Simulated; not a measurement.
CH₇B: several calculations on one system

### Relaxation

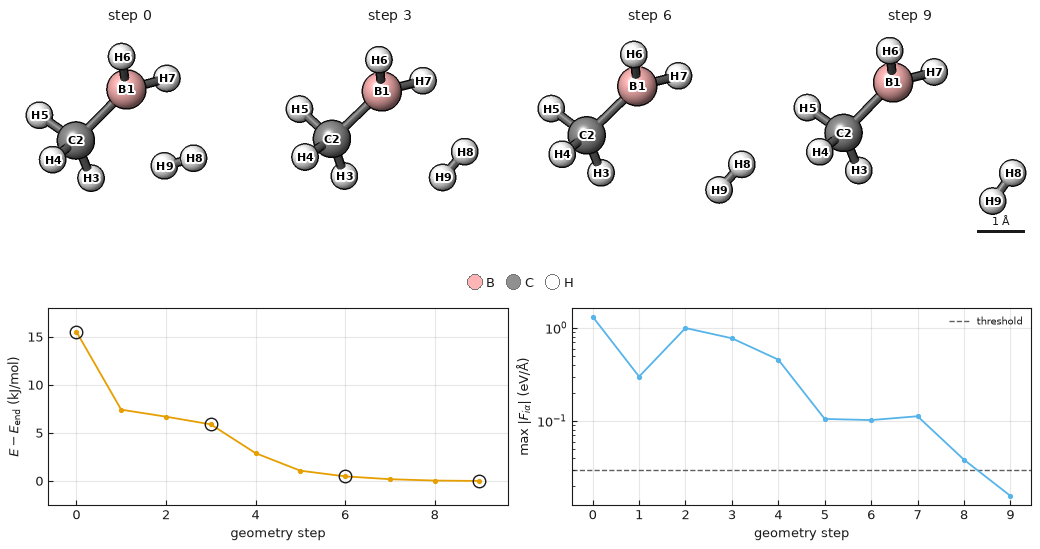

Frames of a relaxation of CH$_{7}$B, marked on the history of the run. The picture is a ball-and-stick view, seen at a tilt.

The run was meant to prepare an end point of a later path (reaction) calculation, from a guessed geometry; whether the relaxed structure still is that end point isn't judged here.

The calculation used an electronic-structure code, RKS revPBE/def2-TZVP.

Input file:
```yaml
crystal:
  periodic: [false, false, false]
  atoms:
    - { symbol: B, position_ang: [0.016249, 0.109917, 0.306955] }
    - { symbol: C, position_ang: [0.023001, 0.210275, 1.890246] }
    - { symbol: H, position_ang: [-0.923643, -0.054644, 2.383084] }
    - { symbol: H, position_ang: [0.859928, -0.304269, 2.383841] }
    - { symbol: H, position_ang: [0.180254, 1.2918, 2.094841] }
    - { symbol: H, position_ang: [1.050397, 0.011625, -0.304155] }
    - { symbol: H, position_ang: [-1.004229, 0.266437, -0.314725] }
    - { symbol: H, position_ang: [-0.307433, -2.256605, 0.26563] }
    - { symbol: H, position_ang: [-0.244823, -1.846536, 0.847183] }
basis:
  gaussian: { orbitals: def2-TZVP }
hamiltonian:
  xc: revpbe
relax:
  f_tol: 0.03
  max_steps: 50
```

Launched with:
```bash
dft run input.yaml --threads 2 --pin off --max-ram 3072MiB --backend cpu --events-out ev --progress --plain --runs-dir out
```

What happens along the run?

Answer. The atom that moves furthest after the best rigid fit is H9 (1.50 Å). By element the largest moves are H 1.50 Å, B 0.38 Å, C 0.36 Å. Some distances before and after: H8–H9 0.714 → 0.749 Å, B1–C2 1.586 → 1.560 Å. Over 9 geometry steps the energy falls by 15.5 kJ/mol. Largest force component: 1.3 eV/Å at the start, 0.016 eV/Å at the end. From step 0 to 3: H9 moves most (0.55 Å), energy −9.65 kJ/mol. From step 3 to 6: H atoms move most (0.54 Å), energy −5.41 kJ/mol. From step 6 to 9: H9 moves most (0.44 Å), energy −0.48 kJ/mol.

### Relaxation

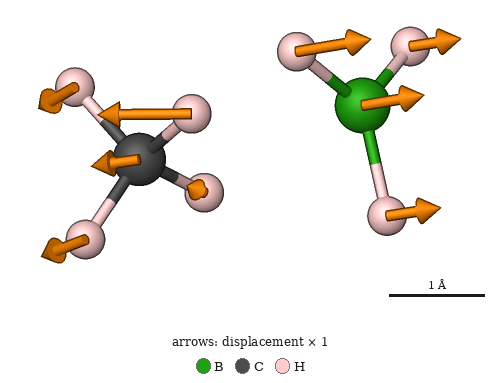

This is a relaxation of CH7B. The starting structure is drawn; orange arrows show the displacements, at their true length. The two geometries are superimposed by the best rigid fit.

A ball-and-stick model, seen at a tilt.

The run was meant to prepare an end point of a later path (reaction) calculation, from a guessed geometry; whether the relaxed structure still is that end point isn't judged here.

The calculation used an electronic-structure code, RKS revPBE/def2-TZVP. Set-up: no spin polarisation; force threshold 0.03 eV/Å; at most 50 steps.

> Atoms of which element are displaced furthest, and by how much?

Hydrogen: up to 1.01 Å, against 0.72 Å for boron.

> What happened in the run?

An H atom moves most after the best rigid fit: 1.01 Å. Largest moves by element: H 1.01 Å, B 0.72 Å, C 0.56 Å. Among the contacts that change: C–H 1.113 → 1.098 Å, B–H 1.194 → 1.201 Å. Among the angles between lasting bonds that change: H–C–H 106.7° → 109.4°. Over 14 geometry steps the energy falls by 1.47 kcal/mol. The largest force component goes from 0.26 to 0.011 eV/Å. Cost: 14 s on 2 threads of Arm Neoverse V2, with other jobs on the host, peak memory 0.13 GiB.

### Path

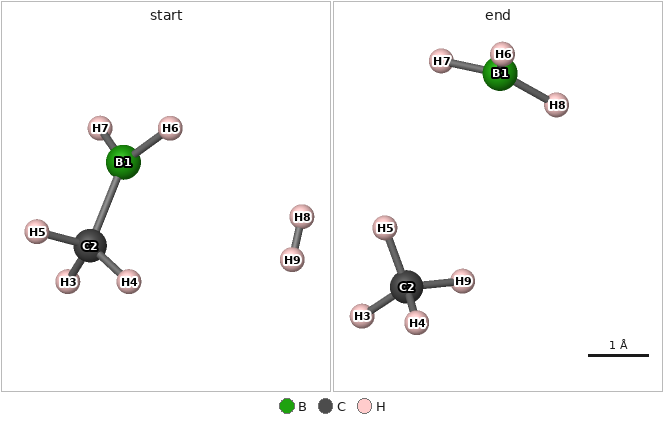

The two relaxed end points of a path for CH$_{7}$B, made up at the start of CH₅B and H2. Style: ball-and-stick. Shown at a tilt.

The calculation used an electronic-structure code, RKS revPBE/def2-TZVP.

Settings: 5 movable images; climbing image; force threshold 0.03 eV/Å; iteration limit 60.

Start:
```xyz
9

B     0.0669    0.4801    0.4282
C     0.0710    0.5480    1.9871
H    -0.8778    0.2754    2.4720
H     0.9115    0.0361    2.4780
H     0.2149    1.6310    2.2040
H     1.0948    0.3481   -0.1899
H    -0.9553    0.6260   -0.1962
H    -0.4322   -3.2066   -0.1861
H    -0.4442   -3.3100    0.5560
```

End:
```xyz
9

B    -0.0707   -0.4585   -1.1898
C    -0.0137   -0.1479    2.8626
H    -0.9319    0.0846    3.4168
H     0.8291   -0.2210    3.5618
H     0.1851    0.6511    2.1362
H     1.0266    0.0277   -1.2403
H    -1.0418    0.2484   -1.2040
H    -0.1968   -1.6511   -1.1293
H    -0.1361   -1.1052    2.3389
```

Predict the minimum-energy path and its barrier.

The highest point, image 3, lies 0.50 eV above the start and 0.62 eV above the end; the end is at −0.13 eV relative to the start. Breaking: B1–C2 (1.56 → 1.79 at the top → 4.06 Å), H8–H9 (0.75 → 1.13 at the top → 3.51 Å). Forming: B1–H8 (3.77 → 1.28 at the top → 1.20 Å), C2–H9 (4.15 → 1.45 at the top → 1.10 Å). The band is converged. At the top, the vibrational analysis gives one imaginary mode (972i cm⁻¹), as a transition state must have.

Energies of the converged images:

```tsv
image	path (Å)	E (eV)
0	0.00	0.000
1	1.09	0.015
2	2.18	0.084
3	3.27	0.499
4	4.36	-0.088
5	5.46	-0.117
6	6.55	-0.126
```

The geometry at the top of the path:

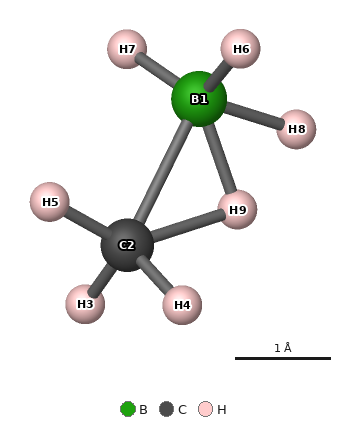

Limits of the set-up: the start holds two separate molecules, 3.8 Å apart at their closest, whose relative position is a soft coordinate and is computed without a dispersion correction.

The run took 62 s on 2 threads of Arm Neoverse V2 (shared host), peak memory 0.14 GiB.
